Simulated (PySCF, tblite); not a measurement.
**C₈H₁₈NO radical, a radical with neighbours: infrared bands and interaction energy**

What infrared bands and interaction energy should one expect for `CC(C)(C)C[NH]` with `CC(C)=O`?

Programs: tblite 0.8.0 and PySCF 2.14.0. All values are calculated, for the isolated system unless a continuum is named. Atoms count from 0, parts from 1.

## 1. The system as given

28 atoms, charge 0, multiplicity 2; geometry: rigid parts in contact. Parts: 1 = atoms 0–17, `CC(C)(C)C[NH]`, charge 0; 2 = atoms 18–27, `CC(C)=O`, charge 0.

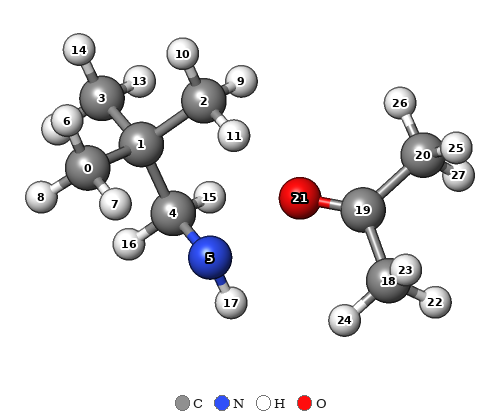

The starting geometry (carbon grey, nitrogen blue, hydrogen white, oxygen red), atoms numbered.

## 2. Bringing the parts together with GFN2-xTB

The job: settings as JSON, then the geometry in Å.

```
{"job": {"kind": "dock", "xc": "GFN2-xTB", "basis": "xTB"}, "charge": 0, "multiplicity": 2, "parts": [{"atoms": "0-17", "charge": 0, "multiplicity": 2}, {"atoms": "18-27", "charge": 0, "multiplicity": 1}]}
C     -1.137810    -0.780056    -0.738130
C     -0.174894     0.076486     0.085170
C      0.033606    -0.563038     1.458503
C     -0.731405     1.492505     0.241274
C      1.179601     0.134662    -0.642073
N      1.740714    -1.129710    -0.810725
H     -2.082958    -0.902593    -0.215227
H     -0.693550    -1.757387    -0.904976
H     -1.335001    -0.319427    -1.704243
H      0.680090     0.055737     2.077871
H     -0.917271    -0.688465     1.970243
H      0.501934    -1.535412     1.332813
H     -0.878576     1.961905    -0.730052
H     -0.054198     2.114722     0.824006
H     -1.690286     1.463092     0.753261
H      1.869116     0.805542    -0.089483
H      1.053050     0.645009    -1.619106
H      2.637837    -1.073572    -1.289126
C      5.357127    -0.056753     0.566833
C      4.589357     1.034916     1.270894
C      5.011209     1.268406     2.700807
O      3.714216     1.665718     0.737398
H      6.426568     0.083198     0.702320
H      5.084614    -1.017780     0.999283
H      5.115160    -0.064802    -0.492409
H      5.044981     0.327935     3.245094
H      4.324445     1.954583     3.188872
H      6.010325     1.700290     2.710752
```

Level: GFN2-xTB search for minima from random contacts, gas phase.

Started as:

```bash
$ OMP_NUM_THREADS=1 python cluster_run.py task.json out
```

This one command runs all jobs of the session in turn.

Log:

```text
step      E/eV     max force
  0    -903.43996    0.289
  1    -903.44032    0.303
  2    -903.44118    0.103
  3    -903.44181    0.094
  4    -903.44294    0.208
  5    -903.44385    0.198
  6    -903.44458    0.093
  7    -903.44524    0.081
  8    -903.44604    0.147
  9    -903.44705    0.200
 10    -903.44827    0.168
 11    -903.44941    0.082
 12    -903.45024    0.088
 13    -903.45077    0.080
 14    -903.45120    0.066
 15    -903.45160    0.047
 16    -903.45191    0.074
 17    -903.45211    0.061
 18    -903.45229    0.038
 19    -903.45248    0.035
 20    -903.45296    0.095
 21    -903.45326    0.093
 22    -903.45364    0.038
 23    -903.45391    0.034
 24    -903.45421    0.073
 25    -903.45451    0.085
 26    -903.45480    0.056
 27    -903.45507    0.030
 28    -903.45534    0.052
 29    -903.45564    0.072
 30    -903.45597    0.057
 31    -903.45629    0.040
 32    -903.45665    0.042
 33    -903.45707    0.079
 34    -903.45753    0.089
 35    -903.45797    0.047
 36    -903.45837    0.050
 37    -903.45880    0.075
 38    -903.45930    0.101
 39    -903.45983    0.086
 40    -903.46045    0.056
 41    -903.46126    0.097
 42    -903.46234    0.135
 43    -903.46354    0.140
 44    -903.46455    0.097
 45    -903.46540    0.075
 46    -903.46618    0.130
 47    -903.46690    0.150
 48    -903.46772    0.109
 49    -903.46867    0.080
 50    -903.46934    0.134
 51    -903.47051    0.188
 52    -903.47190    0.144
 53    -903.47318    0.062
 54    -903.47414    0.096
 55    -903.47558    0.223
 56    -903.47782    0.262
 57    -903.48117    0.160
 58    -903.48308    0.086
 59    -903.48379    0.179
 60    -903.48550    0.136
 61    -903.48652    0.069
 62    -903.48852    0.077
 63    -903.48985    0.123
 64    -903.49139    0.118
 65    -903.49320    0.091
 66    -903.49472    0.084
 67    -903.49613    0.092
 68    -903.49769    0.097
 69    -903.49934    0.087
 70    -903.50122    0.115
 71    -903.50374    0.143
 72    -903.50749    0.164
 73    -903.51000    0.153
 74    -903.51334    0.140
 75    -903.51663    0.179
 76    -903.51836    0.173
 77    -903.52042    0.166
 78    -903.52258    0.051
 79    -903.52422    0.083
 80    -903.52510    0.063
 81    -903.52614    0.057
 82    -903.52693    0.069
 83    -903.52758    0.059
 84    -903.52810    0.055
 85    -903.52859    0.039
 86    -903.52922    0.044
 87    -903.53017    0.077
 88    -903.53139    0.082
 89    -903.53256    0.069
 90    -903.53344    0.063
 91    -903.53413    0.072
 92    -903.53482    0.075
 93    -903.53545    0.055
 94    -903.53595    0.056
 95    -903.53635    0.055
 96    -903.53673    0.057
 97    -903.53712    0.057
 98    -903.53749    0.047
 99    -903.53785    0.046
100    -903.53825    0.058
101    -903.53872    0.068
102    -903.53930    0.066
103    -903.54008    0.073
104    -903.54127    0.087
105    -903.54292    0.109
106    -903.54485    0.112
107    -903.54683    0.105
108    -903.54879    0.083
109    -903.55061    0.104
110    -903.55211    0.127
111    -903.55236    0.135
112    -903.55383    0.066
113    -903.55439    0.043
114    -903.55528    0.071
115    -903.55575    0.074
116    -903.55640    0.050
117    -903.55692    0.045
118    -903.55741    0.058
119    -903.55804    0.077
120    -903.55874    0.076
121    -903.55947    0.056
122    -903.56017    0.053
123    -903.56091    0.074
124    -903.56157    0.091
125    -903.56243    0.121
126    -903.56332    0.078
127    -903.56445    0.064
128    -903.56500    0.109
129    -903.56583    0.079
130    -903.56672    0.098
131    -903.56756    0.070
132    -903.56831    0.103
133    -903.56908    0.065
134    -903.56993    0.080
135    -903.57087    0.056
136    -903.57150    0.053
137    -903.57226    0.051
138    -903.57286    0.061
139    -903.57356    0.067
140    -903.57428    0.071
141    -903.57496    0.066
142    -903.57560    0.073
143    -903.57615    0.057
144    -903.57661    0.080
145    -903.57702    0.047
146    -903.57750    0.044
147    -903.57788    0.038
148    -903.57827    0.044
149    -903.57874    0.062
150    -903.57923    0.048
151    -903.57976    0.048
152    -903.58020    0.041
153    -903.58072    0.046
154    -903.58124    0.044
155    -903.58202    0.046
156    -903.58283    0.063
157    -903.58364    0.054
158    -903.58431    0.086
159    -903.58482    0.049
160    -903.58522    0.051
161    -903.58558    0.041
162    -903.58591    0.036
163    -903.58618    0.029
164    -903.58637    0.026
165    -903.58650    0.026
166    -903.58660    0.023
167    -903.58669    0.020
168    -903.58677    0.018
169    -903.58685    0.020
170    -903.58693    0.020
171    -903.58704    0.024
172    -903.58717    0.026
173    -903.58731    0.023
174    -903.58743    0.023
175    -903.58755    0.023
176    -903.58770    0.024
177    -903.58787    0.032
178    -903.58806    0.029
179    -903.58825    0.030
180    -903.58843    0.029
181    -903.58861    0.029
182    -903.58878    0.028
183    -903.58895    0.027
184    -903.58911    0.028
185    -903.58925    0.031
186    -903.58939    0.021
187    -903.58950    0.019
188    -903.58959    0.015

distinct minima (kcal/mol above the lowest): 0.00 3.86 4.37 6.66
binding energy -7.194 kcal/mol
```

It took 7.4 s on 1 thread of Arm Neoverse N1, shared host.

Along the way:

```tsv
step	energy from step 0 (eV)	largest force (eV/Å)
0	0.0000	0.2890
7	-0.0053	0.0807
14	-0.0112	0.0659
21	-0.0133	0.0925
28	-0.0154	0.0522
35	-0.0180	0.0469
42	-0.0224	0.1355
49	-0.0287	0.0801
56	-0.0379	0.2622
63	-0.0499	0.1233
70	-0.0613	0.1157
77	-0.0805	0.1657
84	-0.0881	0.0543
91	-0.0942	0.0721
98	-0.0975	0.0464
105	-0.1030	0.1087
112	-0.1139	0.0657
119	-0.1181	0.0771
126	-0.1234	0.0789
133	-0.1291	0.0647
140	-0.1343	0.0710
147	-0.1379	0.0386
154	-0.1413	0.0437
161	-0.1456	0.0412
168	-0.1468	0.0173
175	-0.1476	0.0226
182	-0.1488	0.0281
188	-0.1496	0.0150
```

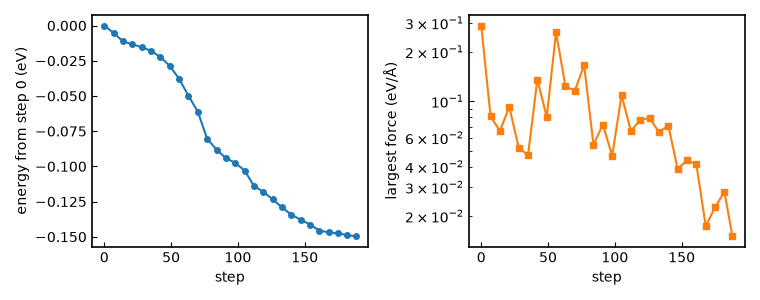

Energy and largest force along the relaxation.

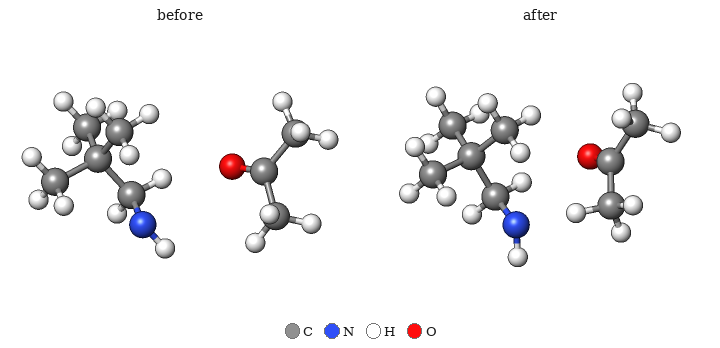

Before and after, at one scale.

Distances of close pairs at the start and the end, largest changes first:

```tsv
bond	before (Å)	after (Å)	change (Å)
C18–H23	1.089	1.114	+0.026
C18–C19	1.509	1.495	-0.014
C1–C4	1.538	1.547	+0.008
C19–O21	1.203	1.212	+0.008
C4–H16	1.110	1.103	-0.007
C4–N5	1.394	1.400	+0.007
C19–C20	1.509	1.506	-0.003
C18–H22	1.087	1.084	-0.003
```

Contacts between the parts in the structure taken on (a selection, picked against the atoms' radii; other short pairs can be missing):

```tsv
atoms	distance (Å)	kind (by distance and angle)	angle (°)
H23···N5	1.81	weak hydrogen bond	161
H15···O21	2.21	weak hydrogen bond	152
```

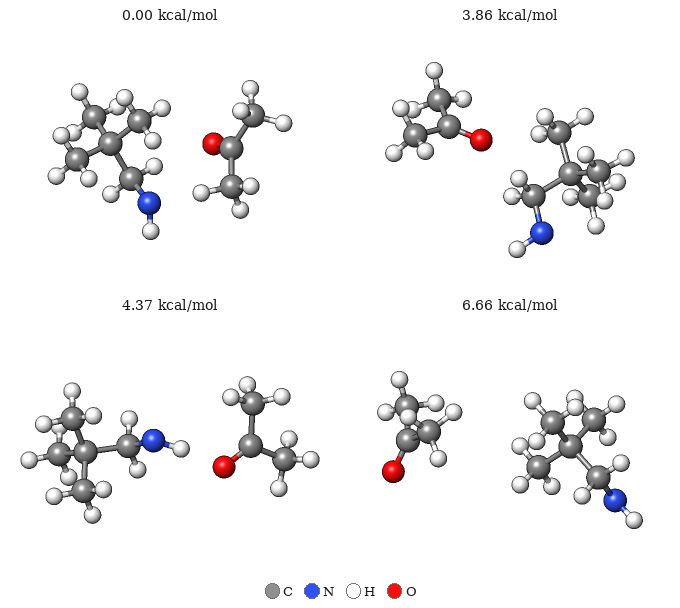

The minima found from 4 starts, with xTB energies counted from the lowest.

## 3. Harmonic vibrations: GFN2-xTB

The job: settings as JSON, then the geometry in Å.

```
{"job": {"kind": "ir", "xc": "GFN2-xTB", "basis": "xTB"}, "charge": 0, "multiplicity": 2, "parts": [{"atoms": "0-17", "charge": 0, "multiplicity": 2}, {"atoms": "18-27", "charge": 0, "multiplicity": 1}]}
C     -0.704464    -0.973099    -0.354798
C      0.216185     0.142468     0.145446
C      0.782516    -0.222764     1.515750
C     -0.552636     1.460400     0.228892
C      1.372429     0.303603    -0.869086
N      2.181810    -0.837112    -0.938408
H     -1.540104    -1.112528     0.327621
H     -0.145372    -1.903073    -0.428396
H     -1.102228    -0.732366    -1.339231
H      1.387555     0.593963     1.901020
H     -0.022877    -0.418119     2.220095
H      1.403054    -1.110428     1.430875
H     -0.975186     1.722302    -0.739397
H      0.104655     2.266394     0.547575
H     -1.366095     1.376088     0.946146
H      1.989827     1.151592    -0.510466
H      0.973744     0.623530    -1.846040
H      2.608579    -0.931373    -1.857606
C      4.603284    -0.139882     0.477704
C      4.151385     1.058577     1.248758
C      4.369710     0.989871     2.737689
O      3.618969     2.006521     0.714105
H      5.128626    -0.862026     1.092990
H      3.690635    -0.609298     0.043781
H      5.218836     0.163927    -0.366465
H      3.858836     0.115755     3.136487
H      3.993094     1.887257     3.221334
H      5.433234     0.885534     2.943468
```

Level: GFN2-xTB harmonic vibrations, gas phase.

Log:

```text
mode    cm-1     km/mol
  1      27.6      6.14
  2      40.2      3.40
  3      48.8      2.20
  4      63.1      4.98
  5      96.3      7.94
  6     133.9      2.70
  7     147.8      1.42
  8     195.8      1.73
  9     213.7      9.33
 10     225.6      2.03
 11     243.4      4.70
 12     259.1      0.17
 13     277.4     10.52
 14     326.6      2.76
 15     341.5      2.65
 16     387.3     13.41
 17     407.4      0.88
 18     416.9      4.60
 19     446.8    115.78
 20     506.5      5.09
 21     524.0     25.19
 22     531.5     30.28
 23     777.1      6.92
 24     847.1      6.97
 25     854.8      2.54
 26     888.6      1.23
 27     925.5     11.19
 28     962.5      8.55
 29     963.5      0.72
 30     968.1      0.95
 31     970.6      0.76
 32    1035.0      0.18
 33    1036.0      0.25
 34    1057.3     44.65
 35    1069.6      1.97
 36    1105.6     14.16
 37    1170.3     15.83
 38    1180.8     14.73
 39    1206.1    190.81
 40    1245.3     30.73
 41    1271.2     24.35
 42    1274.0     11.14
 43    1340.7      3.42
 44    1364.5     46.08
 45    1375.4     45.94
 46    1388.9     20.08
 47    1397.2      3.57
 48    1403.6      3.16
 49    1425.2      1.53
 50    1428.0      6.16
 51    1446.6      6.86
 52    1456.2      6.56
 53    1461.8      7.31
 54    1484.9      0.55
 55    1494.0      0.60
 56    1496.2      1.13
 57    1501.4      3.43
 58    1504.6      2.67
 59    1513.8      4.46
 60    1733.5    265.51
 61    2618.6     64.38
 62    2738.9     13.78
 63    2829.3     68.54
 64    3018.3      8.30
 65    3023.3     41.18
 66    3023.8     17.72
 67    3027.2      5.97
 68    3028.7      6.26
 69    3030.0     20.92
 70    3033.0      4.45
 71    3034.1     82.00
 72    3036.8     45.18
 73    3038.7     11.73
 74    3045.6     45.23
 75    3053.8     24.08
 76    3055.5     10.64
 77    3067.2     20.70
 78    3337.6     31.29
```

Run time: 3.6 s. Hardware: 1 thread of Arm Neoverse N1, shared host; peak memory 0.18 GiB.

The strongest bands and the atoms that carry them:

```tsv
cm⁻¹	km/mol	atoms
447	115.8	H17 43 %, N5 10 %
1206	190.8	C19 61 %, H26 10 %
1734	265.5	C19 62 %, O21 36 %
2619	64.4	H23 93 %
2829	68.5	H16 89 %
3034	82.0	H13 44 %, H10 24 %, H6 17 %
```

Strongest bands of the parts alone (cm⁻¹, km/mol): part 1: 3024 (93), 3043 (91), 3326 (41); part 2: 1199 (170), 1366 (42), 1784 (342).

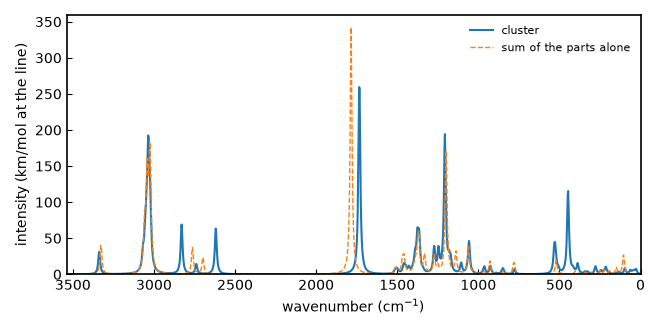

Infrared spectrum, unscaled, lines 14 cm⁻¹ wide, with the parts alone dashed.

On forming the cluster at 298.15 K and 1 atm (harmonic, kcal/mol): zero-point energy +1.43, all enthalpy terms beyond the electronic energy +1.35, −TΔS +12.08.

[end of part 1 of 4]
